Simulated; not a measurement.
System: Hf(0001).

The structure is that after relaxation.

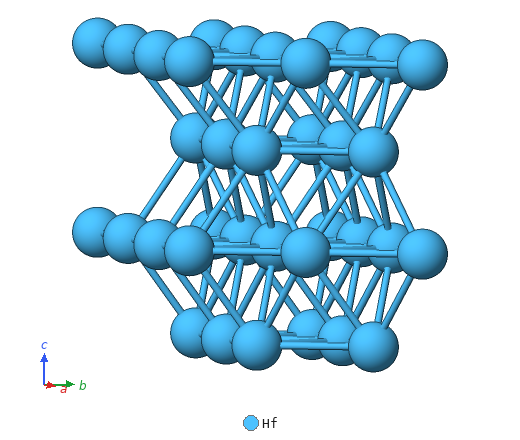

The structure (hafnium blue). 3×2×1 cells are drawn. Some periodic images of atoms are drawn too.

The cell holds 4 atoms: 4 Hf. Cell: a = 3.200 Å, b = 3.200 Å, c = 25.594 Å, α = 90.0°, β = 90.0°, γ = 60.0°. Vacuum lies along c.

```xyz
4
Lattice="3.2000 0.0000 0.0000 1.6000 2.7713 0.0000 0.0000 0.0000 25.5936" Properties=species:S:1:pos:R:3
Hf    3.2000    1.8475    9.0000
Hf    0.0000    0.0000   11.5312
Hf    3.2000    1.8475   14.1708
Hf    0.0000    0.0000   16.5502
```

Level of theory: plane-wave DFT, PBE, built-in PAW. Run with cutoff 420 eV, 12×12×1 k-mesh, smearing width 0.1 eV, metal Hf, face 0001, adsorbate S, site fcc, 4 layers, coverage 0, PAW set soft 2. Values taken over the cell's volume include its vacuum.

Running mean over 2.5312 Å of the planar mean; the ramp of the sawtooth is left out.

Question: Predict the electron's electrostatic potential energy less the Fermi level against z.

In the vacuum the potential turns flat, and its height over the Fermi level, 4.38 eV, is the work function of the face beside that plateau.

Table of electron's electrostatic potential energy less the Fermi level by z:

```csv
z (Å),electron's electrostatic potential energy less the Fermi level (eV)
3,4.38
4,4.38
5,4.35
6,4.13
7,2.31
8,-4.04
9,-7.41
10,-7.30
11,-7.26
12,-7.07
13,-6.68
14,-7.23
15,-8.07
16,-7.96
17,-6.75
18,-0.937
19,3.51
20,4.24
21,4.32
22,4.33
```

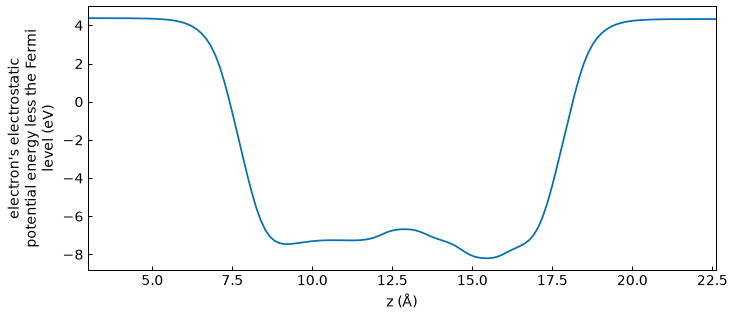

Electron's electrostatic potential energy less the Fermi level against z.

Wall times in the study that this comes from, which may hold more runs than are used here (PBE, cutoff 420 eV), all on 4 threads of Arm Neoverse V1, shared host:

| run | formula | atoms | k-mesh | wall time |
| --- | --- | --- | --- | --- |
| relaxation of atoms | Hf | 4 | 12×12×1 | 38 s |
| relaxation of atoms | Hf36S | 37 | 4×4×1 | 34 min |
| relaxation of atoms and DOS | Hf16S | 17 | 6×6×1 | 8.3 min |
| relaxation of atoms and DOS | Hf8S | 18 | 6×6×1 | 20 min |
| relaxation of atoms | Hf4S | 5 | 12×12×1 | 53 s |

[Logs are printed without paths, hosts, clocks, repeated set-up lines and the standing remarks that a program may print on its own settings, such as how far it seeks lower states.]

[Hosts, paths, dates, database ids (printed as entryN), source tags and the programs' standing remarks are cut or masked in the printed files.]

[Maps of the electrostatic potential energy from the program leave out the sawtooth potential of an applied field or a dipole correction, so their vacuum need not be flat; planar profiles and work functions include it.]
